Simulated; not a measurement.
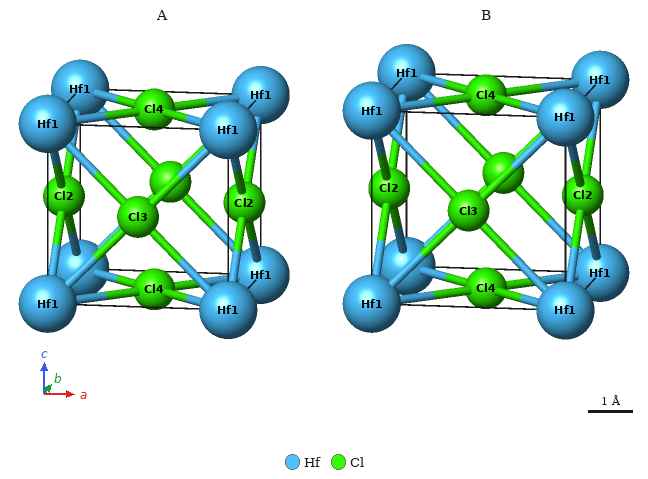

Two geometries of solid HfCl₃ (built on the Cu3Au (L1_2)_221 type) (coarse preliminary run), drawn at one scale. One is the start of a relaxation, the other its converged end. Style: ball-and-stick. Shown: the cell of the calculation, slightly off an axis.

Theory: DFT PBE, scalar-relativistic, plane waves, PAW. (plane-wave cutoff 420 eV; k-point mesh 4 × 4 × 4; occupations gaussian; smearing width 0.1 eV; no spin polarisation; cell and atoms relaxed; force threshold 0.04 eV/Å; at most 70 steps)

Q: Which geometry has the lower energy?

A: Structure A is the relaxed one. Case: Cu3Au (L1_2) type (Pm-3m, No. 221). Over 3 accepted moves (4 points after the start) the energy falls by 0.671 eV per cell of the calculation. All forces vanish by symmetry, so only the cell relaxes. The pressure goes from −9.56 to −0.29 GPa. The SCF was repeated once at an unchanged geometry on a basis and grid sized afresh for the cell, which shifted the energy by 0.8 meV per cell of the calculation at most. The atoms keep their places relative to the cell (all moves are under 0.005 Å). The volume changes by −19.1 %, with a = b = c 4.564 → 4.253 Å (−6.8 %). Some distances before and after: Hf1–Cl2 3.227 → 3.007 Å. The space group stays Pm-3m (No. 221). Cost: 16 s on 1 thread of Intel(R) Xeon(R) Platinum 8259CL CPU @ 2.50GHz (Skylake/Cascade Lake), with other jobs on the host, peak memory 0.43 GiB.

Limits of the set-up: an odd number of electrons was run without spin polarisation, which fails if the electron would localise.
